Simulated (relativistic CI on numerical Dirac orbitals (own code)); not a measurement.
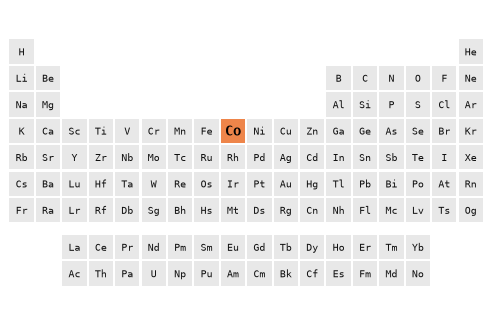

**Figure 1.** The place of cobalt in the periodic table.

**Relativistic CI calculation for Co³⁺**

Co³⁺. Level asked for: Dirac-Coulomb-Breit CI, KLI orbitals optimised for each configuration, model QED (radiative potential, 1s self-energy scaled to tabulated hydrogen-like ionisation energies), numerical settings as typed (relativistic CI on numerical Dirac orbitals, in-house).

The input:
```
atom Co  Z=27  charge=3  electrons=24
nucleus A=59  rms_radius_fm=3.7875
hamiltonian dirac-coulomb  breit=on  qed=on  c_scale=0.05
orbitals kli  potential=per-configuration
slater_scale 1
correlation none
mixing on
grid step=0.0125 r_max=25.7
scf mixing=0.4 start=green max_iterations=59 tolerance=2e-08 node_fill=0.05
configurations
  [Ar] 3d6
end
```

Launched within a batch (the task file carries these settings):
```bash
python <driver script> task.json out
```

The program writes its results to a structured record and prints no log; tables and figures of this report are taken from that record.

Outcome:

| quantity | value |
| --- | --- |
| outcome | not converged |
| hardware | 1 CPU thread, shared host |

What went wrong:

The input is odd on purpose: speed of light. The run did not meet its convergence test, so its last values are not results. Limits: SCF of 1s2 2s2 2p6 3s2 3p6 3d6 stopped: an orbital could not be found.
